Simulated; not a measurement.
# Zr3AlN4: a trial structure relaxed, part 3 of 3

Where does this trial cell of Zr3AlN4 go when cell and atoms are let free?

DFT PBE, scalar-relativistic, plane waves, PAW. The steps go on from the part before.

### 4 Spin check on a coarse mesh

The input, input.yaml:

```yaml
crystal:
  lattice:
    - [4.5289253882, 0.0, 0.0]
    - [0.0, 4.5289253882, 0.0]
    - [0.0, 0.0, 4.5289253882]
  atoms:
    - { symbol: Zr, position: [0.5, 0.0, 0.5], spin: 1.0 }
    - { symbol: Zr, position: [0.0, 0.5, 0.5], spin: 1.0 }
    - { symbol: Zr, position: [0.5, 0.5, 0.0], spin: 1.0 }
    - { symbol: Al, position: [0.0, 0.0, 0.0] }
    - { symbol: "N", position: [0.5, 0.5, 0.5] }
    - { symbol: "N", position: [0.0, 0.5, 0.0] }
    - { symbol: "N", position: [0.5, 0.0, 0.0] }
    - { symbol: "N", position: [0.0, 0.0, 0.5] }
basis:
  ecutwfc: 420
kpoints:
  mp_grid: { grid: [4, 4, 4] }
hamiltonian:
  xc: pbe
scf:
  occupations: { method: gaussian, width: 0.1 }
  lower_state_search: "off"
output:
  forces: true
  stress: true
  eigenvalues: true
  populations: true
magnetization:
  spin_polarized: true
```

On the command line:

```bash
dft run input.yaml --threads 1 --pin off --max-ram 2560MiB --backend cpu --events-out ev --progress --plain --runs-dir out
```

Standard output (excerpt; [...] marks lines left out):

```text
[...]
SCF converged after 16 iterations
Magnetization: 0.0000 μB (29.5000 up, 29.5000 down)
Absolute magnetization: 0.0000 μB (∫|ρ↑−ρ↓|, with the PAW one-centre terms)
Spin contamination: 0.0000 ħ² per cell (⟨S²⟩ above its minimum at these occupations)
[...]
Free energy (F): -14636.071522 eV
[...]
E sigma→0 (E₀):  -14636.064927 eV
Entropy (-TS):   -0.013190 eV (-1.649 meV/atom)
Fermi energy:    16.164860 eV
[...]
  P = ⅓ Tr σ = -0.0108 GPa (-0.108 kbar)
--- Band table (eV; the first three rows and the last of 20) ---
[...]
--- Löwdin populations: 8 sites ---
  site symbol       q [e]    m [muB]
     0     Zr     11.1748     0.0000
     1     Zr     11.1748     0.0000
     2     Zr     11.1748     0.0000
     3     Al      2.1776    -0.0000
     4      N      5.6868     0.0000
     5      N      5.7714     0.0000
     6      N      5.7714     0.0000
     7      N      5.7714     0.0000
  spilling = 0.005032 (of n_electrons = 59.000000)
```

It took 9.7 s on 1 thread of Arm Neoverse V1, shared host; peak memory 0.39 GiB.

Site by site:

```tsv
atom	Löwdin electrons
Zr1	11.17
Zr2	11.17
Zr3	11.17
Al4	2.18
N5	5.69
N6	5.77
N7	5.77
N8	5.77
```

The Löwdin counts miss 0.30 of the 59 electrons, which the atomic orbitals do not span, so they are no charges.

The same cell is solved with trial moments on Zr. The largest site moment that stays is 0.00 μB and the cell's total 0.00 μB. The workflow keeps spin only above 0.25 μB on a site, so the next run goes without spin.

### 5 Relaxation on the finer mesh

The end of the coarse run is made exact in the group found at a tolerance of 0.06 Å and reduced to its primitive cell.

The input, input.yaml:

```yaml
crystal:
  lattice:
    - [4.5289253882, 0.0, 0.0]
    - [0.0, 4.5289253882, 0.0]
    - [0.0, 0.0, 4.5289253882]
  atoms:
    - { symbol: Zr, position: [0.5, 0.0, 0.5] }
    - { symbol: Zr, position: [0.0, 0.5, 0.5] }
    - { symbol: Zr, position: [0.5, 0.5, 0.0] }
    - { symbol: Al, position: [0.0, 0.0, 0.0] }
    - { symbol: "N", position: [0.5, 0.5, 0.5] }
    - { symbol: "N", position: [0.0, 0.5, 0.0] }
    - { symbol: "N", position: [0.5, 0.0, 0.0] }
    - { symbol: "N", position: [0.0, 0.0, 0.5] }
basis:
  ecutwfc: 420
kpoints:
  mp_grid: { grid: [8, 8, 8] }
hamiltonian:
  xc: pbe
scf:
  occupations: { method: gaussian, width: 0.1 }
output:
  forces: true
  stress: true
  eigenvalues: true
  write_density: true
  write_potential: true
  elf: true
  volumetric_format: npy
relax:
  adjacent_minimum: "off"
  f_tol: 0.01
  max_steps: 80
  cell: { stress_tol: 0.05 }
```

On the command line:

```bash
dft run input.yaml --threads 1 --pin off --max-ram 2560MiB --backend cpu --events-out ev --progress --plain --runs-dir out
```

Standard output:

```text
Warning: RAYON_NUM_THREADS=1 ignored (pool sized by the plan → 1); use --threads N
[... 10 set-up lines as earlier in the session ...]
Crystal: 8 atoms, lattice volume = 92.894 Å³
Basis set: ecut = 420 eV, 1839 PW (Γ), exchange–correlation on 64×64×64 points (8 copies of the dense FFT grid, shifted against one another)
Bands: 38, of which v1, the nominal top of the filled ones, is band 30 counted from 1 (29 counted from 0)
[... 1 set-up line as earlier in the session ...]
Space group: Pm-3m (ITA 221), of the structure as read, at distance tolerance 4.5e-5 Å
k-points: 35 of 512
[... 10 set-up lines as earlier in the session ...]
SCF iter   1: F=—  HF=-14636.090263 eV  |F-HF|=—  |Δ(HF+E_count)|=         —  Δρ=9.38e-3  dr2=2.27e-1  ethr=1.77e-3  ⟨swp⟩=5.3  Hψ=5257  notcnv=0
preconditioner: auto → Kerker (q_TF=auto, 2.530 Å⁻¹)  [metal: Δε(μ)=0.042 eV  Ē_g=9.405 eV  σ=0.100 eV  W_gap=0.23  n_scr=26 (ndim 8)  ℏωp=22.8 eV  f_vac=0.000  D(μ)=3.83/eV (n_scr^D=26)]
SCF iter   2: F=—  HF=-14636.050957 eV  |F-HF|=—  |Δ(HF+E_count)|=   3.93e-2  Δρ=4.12e-3  dr2=5.29e-2  ethr=3.85e-4  ⟨swp⟩=1.4  Hψ=1653  notcnv=0  defer=3
SCF iter   3: F=—  HF=-14636.039255 eV  |F-HF|=—  |Δ(HF+E_count)|=   1.17e-2  Δρ=1.75e-3  dr2=1.09e-2  ethr=8.97e-5  ⟨swp⟩=1.2  Hψ=1254  notcnv=0  defer=3
SCF iter   4: F=—  HF=-14636.036472 eV  |F-HF|=—  |Δ(HF+E_count)|=   2.78e-3  Δρ=5.91e-4  dr2=2.47e-4  ethr=1.85e-5  ⟨swp⟩=2.1  Hψ=1721  notcnv=0  defer=3
SCF iter   5: F=—  HF=-14636.036448 eV  |F-HF|=—  |Δ(HF+E_count)|=   2.38e-5  Δρ=2.97e-4  dr2=9.23e-5  ethr=4.19e-7  ⟨swp⟩=2.0  Hψ=1845  notcnv=0  defer=3
SCF iter   6: F=—  HF=-14636.036045 eV  |F-HF|=—  |Δ(HF+E_count)|=   4.03e-4  Δρ=6.71e-5  dr2=6.01e-6  ethr=1.57e-7  ⟨swp⟩=2.0  Hψ=1883  notcnv=0  defer=18
SCF iter   7: F=—  HF=-14636.036044 eV  |F-HF|=—  |Δ(HF+E_count)|=   4.95e-7  Δρ=2.50e-5  dr2=1.57e-6  ethr=1.02e-8  ⟨swp⟩=2.2  Hψ=1937  notcnv=0  defer=18
SCF iter   8: F=-14636.036044 eV  HF=-14636.036044 eV  |F-HF|=3.65e-8  |Δ(HF+E_count)|=   3.55e-7  Δρ=5.36e-6  dr2=4.80e-8  ethr=1.69e-10  ⟨swp⟩=11.5  Hψ=8872  notcnv=0
SCF 1 converged in 8 iterations: F = -14636.036044 eV  dr2 = 4.80e-8
relax step   1: F+E_penalty+E_count = -14636.03604365 eV  Δ(F+E_penalty+E_count) = +0.000e0 eV  max|allowed force component| = 2.738e-29 eV/Å  Δτ_max = 0.0000 Å  P = +0.891 GPa  Ω = 92.894 Å³  (8 SCF iters, dr2 threshold 1.00e-7 eV, accepted)
Crystal: 8 atoms, lattice volume = 93.376 Å³
[... 2 set-up lines as earlier in the session ...]
iter 1 solved again at ethr=2.80e-6 eV; its pass at ethr=3.10e-3 eV (dr2=1.65e-3 eV) is discarded
SCF iter   1: F=—  HF=-14636.036622 eV  |F-HF|=—  |Δ(HF+E_count)|=         —  Δρ=9.05e-4  dr2=1.60e-3  ethr=2.80e-6  ⟨swp⟩=1.0  Hψ=5121  notcnv=0
preconditioner: auto → Kerker (q_TF=auto, 2.527 Å⁻¹)  [metal: Δε(μ)=0.042 eV  Ē_g=9.410 eV  σ=0.100 eV  W_gap=0.23  n_scr=26 (ndim 8)  ℏωp=22.7 eV  f_vac=0.000  D(μ)=3.73/eV (n_scr^D=26)]
SCF iter   2: F=—  HF=-14636.036311 eV  |F-HF|=—  |Δ(HF+E_count)|=   3.11e-4  Δρ=3.54e-4  dr2=3.91e-4  ethr=2.72e-6  ⟨swp⟩=2.1  Hψ=1671  notcnv=0
SCF iter   3: F=—  HF=-14636.035840 eV  |F-HF|=—  |Δ(HF+E_count)|=   4.71e-4  Δρ=1.51e-4  dr2=6.12e-5  ethr=6.63e-7  ⟨swp⟩=2.1  Hψ=1613  notcnv=0
SCF iter   4: F=—  HF=-14636.035824 eV  |F-HF|=—  |Δ(HF+E_count)|=   1.63e-5  Δρ=4.27e-5  dr2=1.46e-6  ethr=1.04e-7  ⟨swp⟩=2.0  Hψ=1795  notcnv=0
SCF iter   5: F=-14636.035823 eV  HF=-14636.035824 eV  |F-HF|=3.97e-8  |Δ(HF+E_count)|=   4.07e-7  Δρ=9.76e-6  dr2=8.75e-8  ethr=1.36e-9  ⟨swp⟩=10.0  Hψ=8978  notcnv=0
SCF 2 converged in 5 iterations: F = -14636.035823 eV  dr2 = 8.75e-8
relax step   2: F+E_penalty+E_count = -14636.03582348 eV  Δ(F+E_penalty+E_count) = +2.202e-4 eV  max|allowed force component| = 5.645e-30 eV/Å  Δτ_max = 0.0000 Å  P = -0.266 GPa  Ω = 93.376 Å³  energy of the carried Pulay correction = -1.152e-3 eV  (5 SCF iters, dr2 threshold 8.00e-7 eV, accepted)
Crystal: 8 atoms, lattice volume = 93.264 Å³
iter 1 solved again at ethr=1.48e-7 eV; its pass at ethr=3.10e-3 eV (dr2=8.75e-5 eV) is discarded
SCF iter   1: F=—  HF=-14636.036588 eV  |F-HF|=—  |Δ(HF+E_count)|=         —  Δρ=2.12e-4  dr2=8.43e-5  ethr=1.48e-7  ⟨swp⟩=1.0  Hψ=5040  notcnv=0
preconditioner: auto → Kerker (q_TF=auto, 2.528 Å⁻¹)  [metal: Δε(μ)=0.039 eV  Ē_g=9.421 eV  σ=0.100 eV  W_gap=0.21  n_scr=26 (ndim 8)  ℏωp=22.7 eV  f_vac=0.000  D(μ)=3.80/eV (n_scr^D=26)]
SCF iter   2: F=—  HF=-14636.036188 eV  |F-HF|=—  |Δ(HF+E_count)|=   4.00e-4  Δρ=8.22e-5  dr2=2.06e-5  ethr=1.43e-7  ⟨swp⟩=2.0  Hψ=1743  notcnv=0
SCF iter   3: F=—  HF=-14636.036183 eV  |F-HF|=—  |Δ(HF+E_count)|=   4.61e-6  Δρ=3.60e-5  dr2=3.50e-6  ethr=3.49e-8  ⟨swp⟩=1.7  Hψ=1380  notcnv=0
SCF iter   4: F=-14636.036182 eV  HF=-14636.036182 eV  |F-HF|=4.39e-8  |Δ(HF+E_count)|=   9.40e-7  Δρ=9.22e-6  dr2=7.17e-8  ethr=3.00e-10  ⟨swp⟩=6.5  Hψ=8159  notcnv=0
SCF 3 converged in 4 iterations: F = -14636.036182 eV  dr2 = 7.17e-8
relax step   3: F+E_penalty+E_count = -14636.03618231 eV  Δ(F+E_penalty+E_count) = -3.588e-4 eV  max|allowed force component| = 3.920e-29 eV/Å  Δτ_max = 0.0000 Å  P = -0.002 GPa  Ω = 93.264 Å³  energy of the carried Pulay correction = -8.863e-4 eV  (4 SCF iters, dr2 threshold 1.77e-7 eV, accepted)
[... 1 set-up line as earlier in the session ...]
iter 1 solved again at ethr=1.45e-8 eV; its pass at ethr=3.10e-3 eV (dr2=8.57e-6 eV) is discarded
SCF iter   1: F=—  HF=-14636.037565 eV  |F-HF|=—  |Δ(HF+E_count)|=         —  Δρ=2.75e-5  dr2=2.36e-7  ethr=1.45e-8  ⟨swp⟩=3.5  Hψ=9221  notcnv=0
preconditioner: auto → Kerker (q_TF=auto, 2.528 Å⁻¹)  [metal: Δε(μ)=0.039 eV  Ē_g=9.420 eV  σ=0.100 eV  W_gap=0.22  n_scr=26 (ndim 8)  ℏωp=22.7 eV  f_vac=0.000  D(μ)=3.79/eV (n_scr^D=26)]
SCF iter   2: F=—  HF=-14636.037178 eV  |F-HF|=—  |Δ(HF+E_count)|=   3.87e-4  Δρ=1.48e-5  dr2=1.18e-7  ethr=4.01e-10  ⟨swp⟩=3.0  Hψ=2563  notcnv=0
SCF iter   3: F=—  HF=-14636.037178 eV  |F-HF|=—  |Δ(HF+E_count)|=   1.38e-8  Δρ=8.07e-6  dr2=2.96e-8  ethr=2.00e-10  ⟨swp⟩=2.1  Hψ=1546  notcnv=0
SCF iter   4: F=—  HF=-14636.037178 eV  |F-HF|=—  |Δ(HF+E_count)|=   1.40e-8  Δρ=1.85e-6  dr2=2.90e-9  ethr=5.02e-11  ⟨swp⟩=2.1  Hψ=1846  notcnv=0
SCF iter   5: F=—  HF=-14636.037178 eV  |F-HF|=—  |Δ(HF+E_count)|=  2.75e-10  Δρ=6.95e-7  dr2=3.45e-10  ethr=4.92e-12  ⟨swp⟩=2.0  Hψ=1777  notcnv=0
SCF iter   6: F=-14636.037178 eV  HF=-14636.037178 eV  |F-HF|=3.27e-11  |Δ(HF+E_count)|=  8.73e-11  Δρ=2.98e-7  dr2=5.72e-11  ethr=1.00e-12  ⟨swp⟩=6.5  Hψ=5630  notcnv=0
SCF 4 converged in 6 iterations: F = -14636.037178 eV  dr2 = 5.72e-11
relax step   4: F+E_penalty+E_count = -14636.03717783 eV  Δ(F+E_penalty+E_count) = -9.955e-4 eV  max|allowed force component| = 3.813e-29 eV/Å  Δτ_max = 0.0000 Å  P = +0.013 GPa  Ω = 93.264 Å³  stress off target by 1.27e-2 GPa  SCF on the basis re-selected at this cell (its energy is not comparable with the rows above)  (6 SCF iters)
basis re-selected at this cell: Δ(F+E_penalty+E_count) = -9.955e-4 eV, ΔP = +0.015 GPa vs the last step (what re-selecting the basis moved, of the pressure what is left beyond the Pulay correction that the steps carried, after the strain that the cell walked since its last selection, with what the two solves' SCF thresholds leave and, on support functions, any second-order correction that the steps lacked; it is no measure of the basis error at this ecutwfc). This SCF's stress stands 1.27e-2 GPa from its target on what of the cell is left free (relax.cell.stress_tol is 5.00e-2 GPa) and its largest allowed force component is 3.81e-29 eV/Å (relax.f_tol is 1.00e-2 eV/Å): within both
SCF converged after 6 iterations
Free energy (F): -14636.037178 eV
Harris-Foulkes:  -14636.037178 eV  (|F-HF|=3.27e-11)
Internal energy: -14636.018233 eV  (E = F + TS)
E sigma→0 (E₀):  -14636.027705 eV
Entropy (-TS):   -0.018945 eV (-2.368 meV/atom)
Fermi energy:    16.354379 eV
--- Per-component energies (eV) ---
  E_band       = -92.421313
  E_kinetic    = 1557.727578
  E_local      = -2403.295602  (includes V_loc(G=0)·N_el)
  E_nonlocal   = 423.262164
  E_hartree    = 782.704968
  E_xc         = -773.656629
  E_vxc        = -919.043991  (∫ρ·V_xc dr)
  E_paw        = -9834.779877  (= ΣΔE_a)
  E_vpaw       = -316.481837  (= ΣTr[D̂ρ^β])
  E_aug_tail   = 0.000448  (compensation charges beyond the density's cutoff)
  E_ewald      = -4387.981283
  E_smearing   = -0.018945  (= −TS)
  E_closure    = 0.000000  (closes the sum)
  Σ components = -14636.037178   (vs F -14636.037178, Δ=0.00e0)
--- Forces (eV/Å), atoms counted from 1 ---
  atom   1  Zr    -0.00000000    -0.00000000    -0.00000000
  atom   2  Zr     0.00000000     0.00000000    -0.00000000
  atom   3  Zr    -0.00000000     0.00000000    -0.00000000
  atom   4  Al     0.00000000     0.00000000     0.00000000
  atom   5  N     -0.00000000    -0.00000000    -0.00000000
  atom   6  N      0.00000000    -0.00000000     0.00000000
  atom   7  N      0.00000000    -0.00000000    -0.00000000
  atom   8  N     -0.00000000     0.00000000    -0.00000000
  max |Σ_I F_I| component: 6.94e-29 eV/Å
--- Stress (GPa, compression-positive) ---
        0.012703      -0.000000       0.000000
       -0.000000       0.012703      -0.000000
        0.000000      -0.000000       0.012703
  P = ⅓ Tr σ = 0.0127 GPa (0.127 kbar)
--- Band table (eV; the first three rows and the last of 35) ---
  k-point 0: bands = ["-33.4041", "-33.2431", "-33.2431", "-11.8744", "-11.8744", "-11.8744", "-11.4401", "-11.4401", "-11.4401", "-11.1397", "-11.1397", "-11.1397", "-0.6236", "0.1821", "0.6436", "0.6436", "10.0335", "10.0335", "10.0335", "12.5831", "12.5831", "12.5831", "13.1496", "13.1496", "13.1496", "13.2656", "13.2656", "13.2656", "13.5637", "13.5637", "13.5637", "14.8986", "16.8882", "16.8882", "16.8882", "18.2994", "18.2994", "19.6169"]
  k-point 1: bands = ["-33.3986", "-33.2485", "-33.2430", "-11.8587", "-11.8586", "-11.8586", "-11.4503", "-11.4453", "-11.4453", "-11.1805", "-11.1513", "-11.1513", "-0.5241", "0.2669", "0.6422", "0.7328", "9.9166", "9.9785", "9.9785", "12.2150", "12.3067", "12.3067", "12.7209", "12.8502", "12.9230", "12.9230", "13.3315", "13.4025", "13.4025", "14.0411", "14.0411", "15.3595", "16.7240", "17.1594", "17.1594", "18.3457", "18.8772", "19.7926"]
  k-point 2: bands = ["-33.3835", "-33.2635", "-33.2427", "-11.8160", "-11.8160", "-11.8101", "-11.4745", "-11.4625", "-11.4625", "-11.2889", "-11.1792", "-11.1792", "-0.2645", "0.4808", "0.6261", "0.9581", "9.6973", "9.8481", "9.8481", "11.4373", "11.6166", "11.8285", "11.9632", "11.9632", "12.7941", "12.7941", "13.2324", "13.2324", "13.5137", "15.0963", "15.0963", "16.2874", "16.3208", "17.8033", "17.8033", "18.4577", "19.7062", "19.8594"]
  k-point 34: bands = ["-33.2949", "-33.2949", "-33.2949", "-12.2863", "-11.9652", "-11.9652", "-11.9652", "-11.1496", "-11.1496", "-11.1496", "-11.0946", "-11.0946", "1.6330", "1.6330", "1.6330", "2.1022", "6.1374", "8.7038", "8.7038", "8.7038", "10.3826", "10.3826", "10.3826", "10.5720", "10.5720", "10.5720", "12.2717", "12.2717", "18.5064", "18.5064", "18.5064", "18.6348", "19.3420", "19.3420", "19.3420", "19.3514", "19.3514", "19.3514"]
--- Relaxed structure (3 steps of the walk, 3 accepted, 1 SCFs on fresh bases) ---
  F+E_penalty+E_count = -14636.03717783 eV   max|allowed force component| = 3.813e-29 eV/Å   (the final SCF, on the basis selected at the relaxed cell)
  cell:  # Å, volume = 93.2645 Å³
    - [4.534945300843946, 1.1214529572004841e-33, 2.8888949165808538e-34]
    - [1.1214529572004841e-33, 4.534945300843946, 0.0]
    - [-2.2469182684517744e-34, 0.0, 4.534945300843946]
  atoms:
    - { symbol: Zr, position: [0.49999999999999994, -1.2220601493127967e-38, 0.49999999999999994] }
    - { symbol: Zr, position: [4.196100334589848e-38, 0.49999999999999994, 0.49999999999999994] }
    - { symbol: Zr, position: [0.49999999999999994, 0.49999999999999994, -6.705108780653052e-39] }
    - { symbol: Al, position: [-4.715205530856441e-38, 1.6222037339028656e-39, 1.9466444840172597e-39] }
    - { symbol: N, position: [0.49999999999999994, 0.49999999999999994, 0.49999999999999994] }
    - { symbol: N, position: [-1.8601269536609e-38, 0.49999999999999994, 2.1629383043836592e-40] }
    - { symbol: N, position: [0.49999999999999994, -1.2220601493127967e-38, 1.946644484821085e-39] }
    - { symbol: N, position: [-1.4275392900228954e-38, -1.2220601497145555e-38, 0.49999999999999994] }
```

Run time: 33 s. Hardware: 1 thread of Arm Neoverse V1, shared host; peak memory 0.41 GiB.

Relaxation path:

| step | E - E(step 1) (eV/cell) | largest force component (eV/Å) | pressure (GPa) | volume (Å³) |
| --- | --- | --- | --- | --- |
| 1 | 0.0000 | 0.0000 | 0.89 | 92.89 |
| 2 | 0.0002 | 0.0000 | -0.27 | 93.38 |
| 3 | -0.0001 | 0.0000 | 0.00 | 93.26 |
| 4 | -0.0011 | 0.0000 | 0.01 | 93.26 |

Step 1 is the start. Step 4 repeats the geometry before it on a plane-wave basis chosen anew for that cell, so its energy need not be comparable with the rows above.

|  | before | after | change |
| --- | --- | --- | --- |
| a (Å) | 4.529 | 4.535 | +0.1 % |
| b (Å) | 4.529 | 4.535 | +0.1 % |
| c (Å) | 4.529 | 4.535 | +0.1 % |
| volume (Å³/atom) | 11.61 | 11.66 | +0.4 % |
| shortest distance (Å) | 2.264 | 2.267 | +0.1 % |
| space group (0.01 Å) | Pm-3m | Pm-3m | same |

The run keeps the 48 symmetry operations of the start, so it could not have lowered the symmetry.

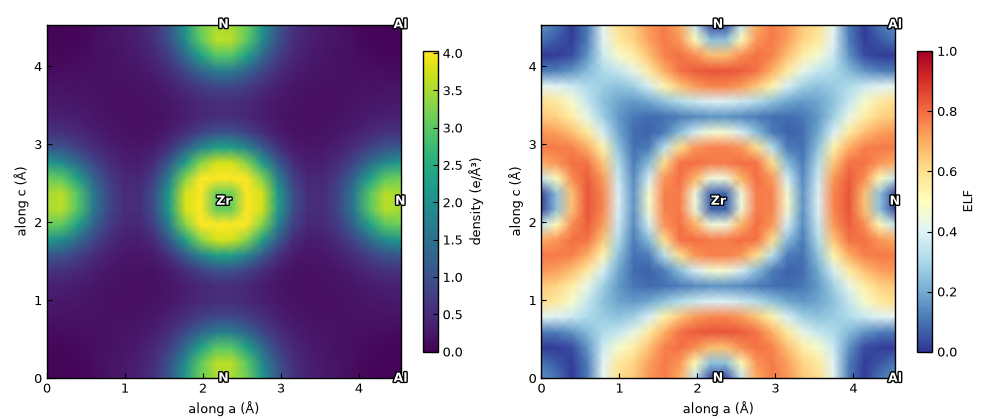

Density (left) and ELF (right) in a lattice plane of the grid's cell (edges 4.53 and 4.53 Å, at 0.000 of the third edge), which holds Zr and Al and N. Only atoms in the plane are labelled. Both are smooth fields of the valence electrons: close to the nuclei they are not physical.

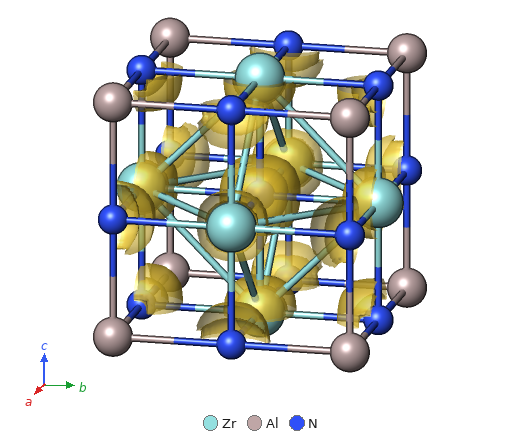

Surface of ELF = 0.78, drawn in one cell.

Maxima of ELF outside the ion cores: 0.84 in the shell around N, 0.6 Å from N.

### 6 Results

This closing draws on all 3 parts. Changes of volume or cell count from the first structure of part 1.

| quantity | value |
| --- | --- |
| symmetry at the end (tolerance 0.05 Å) | space group Pm-3m (No. 221) |
| conventional cell | a = 4.535 Å, b = 4.535 Å, c = 4.535 Å, α = 90.00°, β = 90.00°, γ = 90.00° |
| volume | 11.66 Å³/atom |
| energy over the elements (uncorrected; H, N, O, F and Cl as molecules) | -1.37 eV/atom |
| gap on the mesh | none (metal) |

**Reading.** The space group Pm-3m (No. 221) is kept, and the volume per atom shrinks by 13.2 % from the first guess. A negative formation energy is needed for stability but isn't enough; other structures and compounds were not set against it here. No finished test with a distortion of lower symmetry is shown, so the end may be a saddle point. A spin-polarised run here lost its starting moments, which speaks against magnetism, though one start doesn't rule it out. Other magnetic orders were not searched.
